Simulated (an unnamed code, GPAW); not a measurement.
# A 11-layer slab of Ag(110): work function by functional and basis

Wanted: work functions and dipole of a 11-layer slab of Ag(110), with the cost of each level.

Main program and level: GPAW 26.7.0 and the unnamed code; unnamed-code plane waves; slab in vacuum with a dipole correction, relaxation, in the first sound run; inputs show where later runs differ.

### Step 1. Starting point

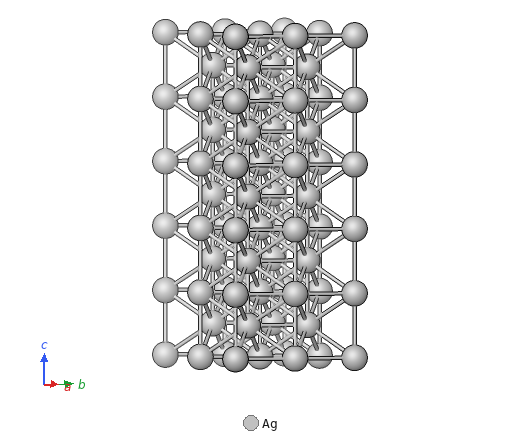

Start, viewed from the side, with the c axis up; silver light grey. 2×2×1 cells are drawn. Some periodic images of atoms are drawn too.

The cell holds 11 atoms: 11 Ag. Cell: a = 4.090 Å, b = 2.892 Å, c = 28.460 Å, α = 90.0°, β = 90.0°, γ = 90.0°. Vacuum lies along c.

### Step 2. Relaxation

The atoms are relaxed first, since the surface dipole, and with it the work function, follows the positions of the outer layers. The lowest 5 atoms are held at bulk positions and keep their forces.

The input, input.yaml:

```yaml
crystal:
  lattice:
    - [4.09, 0.0, 0.0]
    - [0.0, 2.8920667351, 0.0]
    - [0.0, 0.0, 28.4603336753]
  atoms:
    - { symbol: Ag, position: [0.0, 0.0, 0.2459563574] }
    - { symbol: Ag, position: [0.5, 0.5, 0.2967650859] }
    - { symbol: Ag, position: [0.0, 0.0, 0.3475738144] }
    - { symbol: Ag, position: [0.5, 0.5, 0.3983825429] }
    - { symbol: Ag, position: [0.0, 0.0, 0.4491912715] }
    - { symbol: Ag, position: [0.5, 0.5, 0.5] }
    - { symbol: Ag, position: [0.0, 0.0, 0.5508087285] }
    - { symbol: Ag, position: [0.5, 0.5, 0.6016174571] }
    - { symbol: Ag, position: [0.0, 0.0, 0.6524261856] }
    - { symbol: Ag, position: [0.5, 0.5, 0.7032349141] }
    - { symbol: Ag, position: [0.0, 0.0, 0.7540436426] }
kpoints:
  mp_grid: { grid: [8, 11, 1] }
hamiltonian:
  xc: pbe
scf:
  occupations: { method: fermi_dirac, width: 0.1 }
efield:
  axis: 3
  dipole_correction: true
  ramp_width: 0.05
relax:
  f_tol: 0.02
  max_steps: 60
  constraints: [{ sites: [0, 1, 2, 3, 4] }]
output:
  write_potential: true
  write_density: true
  volumetric_format: npy
```

Run with:

```
$ dft run input.yaml --threads 4 --pin off --max-ram 8192MiB --backend cpu --events-out ev --progress --plain --runs-dir out
```

Numbers of over 12 decimals in the logs are rounded to 6 here.

The program printed:

```text
Engine: dft, x86_64-unknown-linux-gnu
Pseudopotentials: kind: paw
Pseudopotential: Ag, paw, valence charge 19, recommended cutoff 420 eV (normal), Ag.paw
Functional definition: PBE
  parameter kappa = 0.804
  parameter beta = 0.066725
  exchange = pbe_x(kappa = kappa, mu = beta*pi^2/3)
  correlation = pbe_c(beta = beta)
Crystal: 11 atoms, lattice volume = 336.645 Å³
Basis set: ecut = 420 eV, 6555 PW (Γ), exchange–correlation on 60×40×384 points (8 copies of the dense FFT grid, shifted against one another)
Bands: 126, of which v1, the nominal top of the filled ones, is band 105 counted from 1 (104 counted from 0)
Symmetry: 4 space group operations
k-points: 30 of 88
Non-local potential: Ag, projectors of the file, l = 0: 3, l = 1: 2, l = 2: 2, l = 3: 1
PAW form: soft (Blöchl's): semilocal exchange-correlation on the pseudo side does not see the compensation charge
PAW one-centre angular grid: Ag, 590 points (default); XC on 64 Gauss nodes
Initial density: superposition of atomic densities (neutral atoms: chi_scale 0, normalization atom), corrected by the library's trained network
Initial wavefunctions: pseudopotential atomic-orbital guess
Functional: x = pbe(κ = 0.804, μ = 0.219515), c = pbe(β = 0.066725)
SCF iter   1: F=—  HF=-83494.762438 eV  |F-HF|=—  |Δ(HF+E_count)|=         —  Δρ=1.24e-3  dr2=9.04e-2  ethr=1.77e-3  p=0.000 e·Å  D=5.26e-13 V/Å  ΔV_dip=-0.00 eV  dr2_dipole=1.26e-8  V_vac-E_F(+/−)=4.00/4.00 eV  ⟨swp⟩=5.7  Hψ=13840  notcnv=0  defer=169
efield: sawtooth ramp at fractional position 0.9750 (placed from the atoms, in the widest stretch of the axis that holds none; the zero of the levels goes with the place), width 0.0500; the density the first Hamiltonian is built on has a dipole p = 0.000 e·Å; the dipole correction subtracts the counter field D = 5.26e-13 V/Å, which shifts the + side's vacuum level by -0.00 eV against the − side's; the planar-averaged density in the ramp window peaks in size at 1.1e-5 e/Å³
preconditioner: auto → LDOS  [metal: Δε(μ)=0.093 eV  Ē_g=9.662 eV  σ=0.100 eV  W_gap=0.23  n_scr=82 (ndim 8)  ℏωp=22.3 eV  f_vac=0.411  D(μ)=2.54/eV (n_scr^D=10)  β→1.0]
SCF iter   2: F=—  HF=-83494.766818 eV  |F-HF|=—  |Δ(HF+E_count)|=   4.38e-3  Δρ=9.96e-4  dr2=8.55e-3  ethr=4.32e-5  p=-0.000 e·Å  D=-5.30e-6 V/Å  ΔV_dip=0.00 eV  dr2_dipole=1.77e-8  V_vac-E_F(+/−)=4.10/4.10 eV  ⟨swp⟩=2.3  Hψ=6779  notcnv=0  defer=252
SCF iter   3: F=—  HF=-83494.766470 eV  |F-HF|=—  |Δ(HF+E_count)|=   3.48e-4  Δρ=6.86e-4  dr2=1.76e-3  ethr=4.09e-6  p=-0.000 e·Å  D=-5.19e-8 V/Å  ΔV_dip=0.00 eV  dr2_dipole=7.15e-10  V_vac-E_F(+/−)=4.09/4.09 eV  ⟨swp⟩=2.0  Hψ=5457  notcnv=0  defer=252
SCF iter   4: F=—  HF=-83494.766062 eV  |F-HF|=—  |Δ(HF+E_count)|=   4.07e-4  Δρ=6.15e-5  dr2=3.09e-5  ethr=8.41e-7  p=-0.000 e·Å  D=-5.06e-7 V/Å  ΔV_dip=0.00 eV  dr2_dipole=3.00e-10  V_vac-E_F(+/−)=4.09/4.09 eV  ⟨swp⟩=2.0  Hψ=5289  notcnv=0  defer=252
iter 5 did not close the SCF: its close was put off for the readings that it lacked (scf_convergence_deferred on its scf_iter line)
SCF iter   5: F=-83494.766059 eV  HF=-83494.766059 eV  |F-HF|=9.82e-9  |Δ(HF+E_count)|=   3.39e-6  Δρ=2.56e-5  dr2=1.83e-6  ethr=1.48e-8  p=-0.000 e·Å  D=-2.48e-7 V/Å  ΔV_dip=0.00 eV  dr2_dipole=4.60e-11  V_vac-E_F(+/−)=4.10/4.10 eV  ⟨swp⟩=2.7  Hψ=5429  notcnv=0  defer=252
SCF iter   6: F=-83494.766060 eV  HF=-83494.766060 eV  |F-HF|=8.78e-8  |Δ(HF+E_count)|=   1.14e-6  Δρ=6.68e-6  dr2=1.95e-7  ethr=8.75e-10  p=-0.000 e·Å  D=-7.57e-8 V/Å  ΔV_dip=0.00 eV  dr2_dipole=2.62e-13  V_vac-E_F(+/−)=4.10/4.10 eV  ⟨swp⟩=8.4  Hψ=28719  notcnv=0
SCF 1 converged in 6 iterations: F = -83494.766060 eV  dr2 = 1.95e-7
  greatest PAW one-centre occupation: 1.000 electrons in one spin orbital (limit 2), on the Ag atom at site 5 (counted from 0), in its partial waves of l = 0
relax step   1: F+E_penalty+E_count = -83494.76606005 eV  Δ(F+E_penalty+E_count) = +0.000e0 eV  max|allowed force component| = 3.277e-1 eV/Å  Δτ_max = 0.0000 Å  (6 SCF iters, dr2 threshold 1.00e-5 eV, accepted)
Initial density: handed on by an earlier stage of this run
Initial wavefunctions: those handed on with the density
iter 1 solved again at ethr=3.48e-5 eV; its pass at ethr=3.10e-3 eV (dr2=7.27e-2 eV) is discarded
SCF iter   1: F=—  HF=-83494.822850 eV  |F-HF|=—  |Δ(HF+E_count)|=         —  Δρ=4.40e-3  dr2=6.79e-2  ethr=3.48e-5  p=-0.000 e·Å  D=-1.61e-7 V/Å  ΔV_dip=0.00 eV  dr2_dipole=2.16e-3  V_vac-E_F(+/−)=4.11/4.11 eV  ⟨swp⟩=2.0  Hψ=14608  notcnv=0  defer=300
efield: sawtooth ramp at fractional position 0.9750 (handed on by an earlier solve), width 0.0500; the density the first Hamiltonian is built on has a dipole p = -0.000 e·Å; the dipole correction subtracts the counter field D = -1.61e-7 V/Å, which shifts the + side's vacuum level by +0.00 eV against the − side's; the planar-averaged density in the ramp window peaks in size at 2.0e-6 e/Å³
preconditioner: auto → LDOS  [metal: Δε(μ)=0.075 eV  Ē_g=9.630 eV  σ=0.100 eV  W_gap=0.19  n_scr=82 (ndim 8)  ℏωp=22.3 eV  f_vac=0.407  D(μ)=2.65/eV (n_scr^D=10)  β→1.0]
SCF iter   2: F=—  HF=-83494.815516 eV  |F-HF|=—  |Δ(HF+E_count)|=   7.33e-3  Δρ=3.44e-3  dr2=7.86e-2  ethr=3.25e-5  p=0.001 e·Å  D=7.57e-4 V/Å  ΔV_dip=-0.02 eV  dr2_dipole=1.69e-2  V_vac-E_F(+/−)=4.08/4.10 eV  ⟨swp⟩=2.0  Hψ=6450  notcnv=0  defer=300
SCF iter   3: F=—  HF=-83494.800550 eV  |F-HF|=—  |Δ(HF+E_count)|=   1.50e-2  Δρ=4.62e-4  dr2=2.06e-3  ethr=3.25e-5  p=-0.001 e·Å  D=-6.95e-4 V/Å  ΔV_dip=0.02 eV  dr2_dipole=1.05e-3  V_vac-E_F(+/−)=4.12/4.10 eV  ⟨swp⟩=2.0  Hψ=5737  notcnv=0  defer=300
SCF iter   4: F=—  HF=-83494.801102 eV  |F-HF|=—  |Δ(HF+E_count)|=   5.52e-4  Δρ=6.46e-4  dr2=1.27e-3  ethr=9.85e-7  p=-0.001 e·Å  D=-5.47e-4 V/Å  ΔV_dip=0.02 eV  dr2_dipole=1.08e-6  V_vac-E_F(+/−)=4.11/4.10 eV  ⟨swp⟩=2.1  Hψ=6717  notcnv=0  defer=310
SCF iter   5: F=—  HF=-83494.800749 eV  |F-HF|=—  |Δ(HF+E_count)|=   3.52e-4  Δρ=4.26e-5  dr2=6.38e-6  ethr=6.09e-7  p=-0.001 e·Å  D=-7.90e-4 V/Å  ΔV_dip=0.02 eV  dr2_dipole=1.15e-6  V_vac-E_F(+/−)=4.12/4.10 eV  ⟨swp⟩=2.1  Hψ=6360  notcnv=0  defer=310
SCF iter   6: F=-83494.800751 eV  HF=-83494.800750 eV  |F-HF|=2.71e-7  |Δ(HF+E_count)|=   1.02e-6  Δρ=1.28e-5  dr2=6.64e-7  ethr=3.05e-9  p=-0.001 e·Å  D=-7.45e-4 V/Å  ΔV_dip=0.02 eV  dr2_dipole=6.46e-8  V_vac-E_F(+/−)=4.12/4.10 eV  ⟨swp⟩=11.1  Hψ=27951  notcnv=0
SCF 2 converged in 6 iterations: F = -83494.800751 eV  dr2 = 6.64e-7
relax step   2: F+E_penalty+E_count = -83494.80075053 eV  Δ(F+E_penalty+E_count) = -3.469e-2 eV  max|allowed force component| = 4.164e-2 eV/Å  Δτ_max = 0.1944 Å  (6 SCF iters, dr2 threshold 6.71e-6 eV, accepted)
SCF iter   1: F=—  HF=-83494.807230 eV  |F-HF|=—  |Δ(HF+E_count)|=         —  Δρ=1.78e-3  dr2=1.17e-2  ethr=5.04e-5  p=-0.001 e·Å  D=-7.45e-4 V/Å  ΔV_dip=0.02 eV  dr2_dipole=4.54e-4  V_vac-E_F(+/−)=4.13/4.10 eV  ⟨swp⟩=4.5  Hψ=8649  notcnv=0  defer=322
efield: sawtooth ramp at fractional position 0.9750 (handed on by an earlier solve), width 0.0500; the density the first Hamiltonian is built on has a dipole p = -0.001 e·Å; the dipole correction subtracts the counter field D = -7.45e-4 V/Å, which shifts the + side's vacuum level by +0.02 eV against the − side's; the planar-averaged density in the ramp window peaks in size at 2.4e-6 e/Å³
preconditioner: auto → LDOS  [metal: Δε(μ)=0.052 eV  Ē_g=9.614 eV  σ=0.100 eV  W_gap=0.13  n_scr=82 (ndim 8)  ℏωp=22.3 eV  f_vac=0.405  D(μ)=2.69/eV (n_scr^D=10)  β→1.0]
SCF iter   2: F=—  HF=-83494.805981 eV  |F-HF|=—  |Δ(HF+E_count)|=   1.25e-3  Δρ=1.48e-3  dr2=1.62e-2  ethr=5.61e-6  p=0.000 e·Å  D=4.52e-5 V/Å  ΔV_dip=-0.00 eV  dr2_dipole=6.97e-3  V_vac-E_F(+/−)=4.10/4.10 eV  ⟨swp⟩=2.1  Hψ=7194  notcnv=0  defer=322
SCF iter   3: F=—  HF=-83494.803369 eV  |F-HF|=—  |Δ(HF+E_count)|=   2.61e-3  Δρ=2.27e-4  dr2=1.02e-3  ethr=5.61e-6  p=-0.001 e·Å  D=-7.17e-4 V/Å  ΔV_dip=0.02 eV  dr2_dipole=8.03e-4  V_vac-E_F(+/−)=4.12/4.10 eV  ⟨swp⟩=2.0  Hψ=5321  notcnv=0  defer=322
SCF iter   4: F=—  HF=-83494.803402 eV  |F-HF|=—  |Δ(HF+E_count)|=   3.34e-5  Δρ=3.33e-4  dr2=3.48e-4  ethr=4.87e-7  p=-0.001 e·Å  D=-6.77e-4 V/Å  ΔV_dip=0.02 eV  dr2_dipole=1.92e-5  V_vac-E_F(+/−)=4.12/4.10 eV  ⟨swp⟩=2.0  Hψ=6300  notcnv=0  defer=322
SCF iter   5: F=—  HF=-83494.803298 eV  |F-HF|=—  |Δ(HF+E_count)|=   1.04e-4  Δρ=4.48e-5  dr2=6.23e-6  ethr=1.67e-7  p=-0.002 e·Å  D=-8.51e-4 V/Å  ΔV_dip=0.02 eV  dr2_dipole=3.39e-7  V_vac-E_F(+/−)=4.12/4.10 eV  ⟨swp⟩=2.1  Hψ=6338  notcnv=0  defer=322
SCF iter   6: F=—  HF=-83494.803684 eV  |F-HF|=—  |Δ(HF+E_count)|=   3.86e-4  Δρ=5.80e-6  dr2=1.87e-7  ethr=2.98e-9  p=-0.002 e·Å  D=-8.30e-4 V/Å  ΔV_dip=0.02 eV  dr2_dipole=1.31e-8  V_vac-E_F(+/−)=4.12/4.10 eV  ⟨swp⟩=3.0  Hψ=7589  notcnv=0  defer=322
SCF iter   7: F=-83494.803684 eV  HF=-83494.803684 eV  |F-HF|=1.80e-9  |Δ(HF+E_count)|=   1.67e-7  Δρ=2.90e-6  dr2=3.71e-8  ethr=4.78e-11  p=-0.002 e·Å  D=-8.15e-4 V/Å  ΔV_dip=0.02 eV  dr2_dipole=2.03e-9  V_vac-E_F(+/−)=4.12/4.10 eV  ⟨swp⟩=9.0  Hψ=24056  notcnv=0
SCF 3 converged in 7 iterations: F = -83494.803684 eV  dr2 = 3.71e-8
relax step   3: F+E_penalty+E_count = -83494.80368398 eV  Δ(F+E_penalty+E_count) = -2.933e-3 eV  max|allowed force component| = 1.720e-2 eV/Å  Δτ_max = 0.0542 Å  (7 SCF iters, accepted)
NSCF: frozen V_eff on 30 k-points
the band table was solved once a step of the walk had ended and its energy, with any forces and stress, was formed, with the checks that follow a solve (18420 applications of the Hamiltonian). They found nothing against the state; the energy, forces and stress were not computed again (output.eigenvalues in the input reference)
WARN: The output density's exchange-correlation potential varies sharply where the density is thin. Do not read a vacuum level from v_tot or v_xc, or from such a field of the output density. On a cell that repeats whose density bears no net charge and no dipole along the vacuum's axis use v_es (v_loc + v_h of the components); under efield.dipole_correction with no amplitude use v_es + v_field, which holds any externa [...]
SCF converged after 7 iterations
Free energy (F): -83494.803684 eV
Harris-Foulkes:  -83494.803684 eV  (|F-HF|=1.80e-9)
Internal energy: -83494.713924 eV  (E = F + TS)
E sigma→0 (E₀):  -83494.758804 eV
Entropy (-TS):   -0.089760 eV (-8.160 meV/atom)
Fermi energy:    7.887796 eV
Dipole field:    D = -0.000862 V/Å  (p = -0.001603 e·Å, saw-weighted, corrected)
Work function:   Φ+ = 4.1228 eV   Φ− = 4.0983 eV
Levels:          The Fermi level and band energies are counted from a zero that moves with the ramp; work functions are not
--- Per-component energies (eV) ---
  E_band       = -4540.368043
  E_kinetic    = 5799.679286
  E_local      = -321600.079918  (includes V_loc(G=0)·N_el)
  E_nonlocal   = 881.393736
  E_hartree    = 158744.470586
  E_xc         = -2031.219425
  E_vxc        = -2580.508275  (∫ρ·V_xc dr)
  E_paw        = -42923.880270  (= ΣΔE_a)
  E_vpaw       = -4529.812362  (= ΣTr[D̂ρ^β])
  E_aug_tail   = 0.003584  (compensation charges beyond the density's cutoff)
  E_efield     = 0.000001  (sawtooth field / dipole correction)
  E_vefield    = 0.014274  (∫n·V_field dr)
  E_ewald      = 117634.918496
  E_smearing   = -0.089760  (= −TS)
  E_closure    = 0.000000  (closes the sum)
  Σ components = -83494.803684   (vs F -83494.803684, Δ=0.00e0)
--- Forces (eV/Å), atoms counted from 1 ---
  atom   1  Ag     0.00000000     0.00000000     0.06447380
  atom   2  Ag     0.00000000     0.00000000    -0.32678510
  atom   3  Ag     0.00000000     0.00000000    -0.04450619
  atom   4  Ag     0.00000000     0.00000000     0.09529667
  atom   5  Ag     0.00000000     0.00000000     0.20905571
  atom   6  Ag     0.00000000     0.00000000    -0.00008013
  atom   7  Ag     0.00000000     0.00000000    -0.00937528
  atom   8  Ag     0.00000000     0.00000000    -0.00568166
  atom   9  Ag     0.00000000     0.00000000     0.00467254
  atom  10  Ag     0.00000000     0.00000000    -0.00424135
  atom  11  Ag     0.00000000     0.00000000     0.01720215
  max |Σ_I F_I| component: 3.12e-5 eV/Å
--- Band table (eV; the first three rows and the last of 30) ---
  k-point 0: bands = [... 101 lower, 5.0457, 5.0835, 5.5630, 6.6381, 7.9071, 9.3165, 9.8530, 10.6570, ... 17 higher]
  k-point 1: bands = [... 101 lower, 5.0252, 5.0856, 5.6244, 6.7592, 8.0645, 9.4887, 10.2622, 10.8952, ... 17 higher]
  k-point 2: bands = [... 101 lower, 5.0349, 5.0855, 5.8348, 7.1175, 8.5075, 9.9649, 11.3108, 11.3688, ... 17 higher]
  k-point 29: bands = [... 101 lower, 8.4079, 8.5146, 9.4204, 9.5961, 10.4701, 10.7672, 11.5579, 11.7440, ... 17 higher]
--- Relaxed structure (3 steps of the walk, 3 accepted, 0 SCFs on fresh bases) ---
  F+E_penalty+E_count = -83494.80368398 eV   max|allowed force component| = 1.720e-2 eV/Å
  atoms:
    - { symbol: Ag, position: [0.0, 0.0, 0.245956] }
    - { symbol: Ag, position: [0.5, 0.500000, 0.2967650859] }
    - { symbol: Ag, position: [0.0, 0.0, 0.3475738144] }
    - { symbol: Ag, position: [0.5, 0.500000, 0.3983825429] }
    - { symbol: Ag, position: [0.0, 0.0, 0.449191] }
    - { symbol: Ag, position: [0.5, 0.500000, 0.502081] }
    - { symbol: Ag, position: [0.0, 0.0, 0.554086] }
    - { symbol: Ag, position: [0.5, 0.500000, 0.606486] }
    - { symbol: Ag, position: [0.0, 0.0, 0.658238] }
    - { symbol: Ag, position: [0.5, 0.500000, 0.711763] }
    - { symbol: Ag, position: [0.0, 0.0, 0.760106] }
```

Wall time 1.7 min (4 threads of AMD EPYC 7R43, shared host); peak memory 1.6 GiB; 6.7 min of CPU time.

Relaxation path:

```
step  energy less that of the first step (eV)  largest force component (eV/Å)
   1                                   0.0000                          0.3277
   2                                  -0.0347                          0.0416
   3                                  -0.0376                          0.0172
```

Forces are held to the 4 operations that the run works with; a distortion that breaks them can't arise in this run.

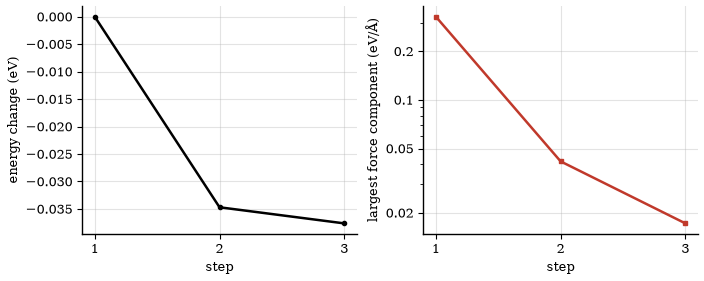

Energy and largest force along the relaxation.

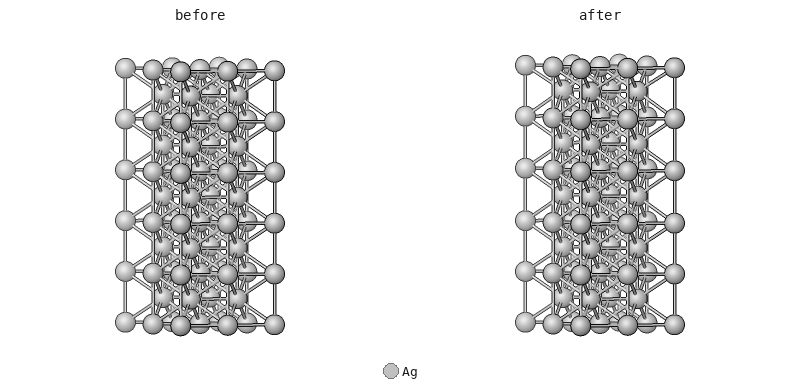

Before and after, at one scale.

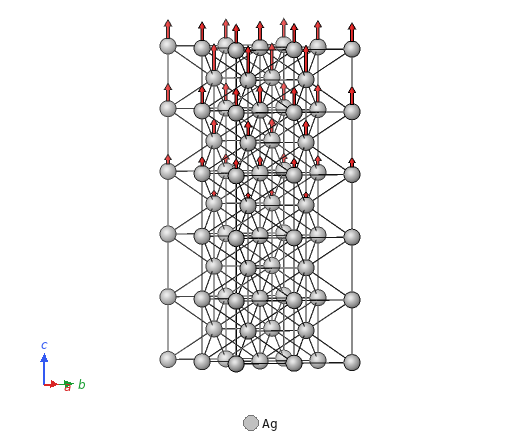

Displacements in the relaxation, exaggerated; the longest in the cell stands for 0.24 Å. 2×2×1 cells are drawn. Some periodic images of atoms are drawn too.

The atoms that moved most (Å):

```
atom     dx     dy     dz  length
Ag10  0.000  0.000  0.243   0.243
Ag11  0.000  0.000  0.173   0.173
 Ag9  0.000  0.000  0.165   0.165
 Ag8  0.000  0.000  0.139   0.139
 Ag7  0.000  0.000  0.093   0.093
 Ag6  0.000  0.000  0.059   0.059
```

The relaxed structure:

```
Ag
1.0
     4.09000    0.00000    0.00000
     0.00000    2.89207    0.00000
     0.00000    0.00000   28.46033
Ag
11
Direct
  0.00000 0.00000 0.24596
  0.50000 0.50000 0.29677
  0.00000 0.00000 0.34757
  0.50000 0.50000 0.39838
  0.00000 0.00000 0.44919
  0.50000 0.50000 0.50208
  0.00000 0.00000 0.55409
  0.50000 0.50000 0.60649
  0.00000 0.00000 0.65824
  0.50000 0.50000 0.71176
  0.00000 0.00000 0.76011
```

This step gave:

| Item | Value |
| --- | --- |
| free energy | -83494.8037 eV |
| smearing term TS | 0.08976 eV |
| symmetry operations | 4 |
| upper work function | 4.123 eV |
| lower work function | 4.098 eV |
| dipole along the normal | -0.001603 e·Å |
| dipole field | -8.62e-4 V/Å |
| vacuum level above | 12.01 eV |
| vacuum level below | 11.99 eV |

The electrostatic potential energy of an electron (with the applied field's), less the Fermi level, planar mean oscillates, so the rows of the table below give means over windows of 1.48 Å about each position, cut where the curve ends. Its maxima inside the range that stand out by 2 % of the span (Å: eV): 7.7: -5.12, 9.2: -5.32, 10.7: -5.32, 12.0: -5.32, 13.5: -4.61, 15.0: -4.89, 16.5: -4.78, 17.9: -4.98, 19.6: -4.46, 21.0: -5.91. Its minima: 7.1: -6.45, 8.4: -6.92, 9.9: -6.94, 11.3: -6.93, 12.7: -6.85, 14.2: -6.77, 15.7: -6.77, 17.2: -6.80, 18.7: -6.77, 20.3: -6.91, 21.5: -6.59.

Table of electrostatic potential energy of an electron (with the applied field's), less the Fermi level, planar mean by z; means over each step:

```
z (Å)  electrostatic potential energy of an electron (with the applied field's), less the Fermi level, planar mean (eV)
 0.74                                                                                                              4.10
 2.22                                                                                                              4.10
 3.70                                                                                                              4.09
 5.18                                                                                                              3.66
 6.66                                                                                                             -3.47
 8.14                                                                                                             -5.98
 9.62                                                                                                             -6.09
11.10                                                                                                             -6.09
12.58                                                                                                             -5.96
14.06                                                                                                             -5.72
15.54                                                                                                             -5.80
17.02                                                                                                             -5.80
18.50                                                                                                             -5.81
19.98                                                                                                             -5.76
21.46                                                                                                             -5.69
22.94                                                                                                              2.35
24.42                                                                                                              4.08
25.90                                                                                                              4.12
27.38                                                                                                              4.12
```

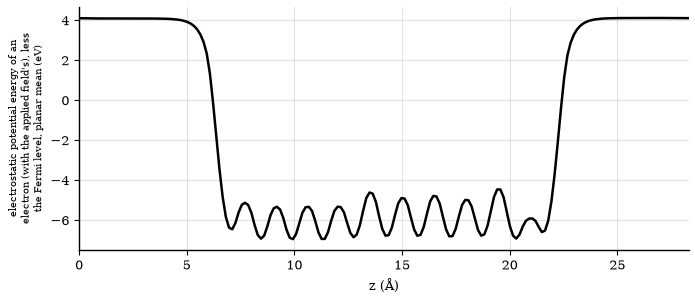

Electrostatic potential energy of an electron (with the applied field's), less the Fermi level, planar mean, plotted against z.

[end of part 1 of 4]

[Logs are printed without paths, hosts, clocks, repeated set-up lines and the standing remarks that a program may print on its own settings, such as how far it seeks lower states.]

[Hosts, paths, dates, database ids (printed as entryN), source tags and the programs' standing remarks are cut or masked in the printed files.]
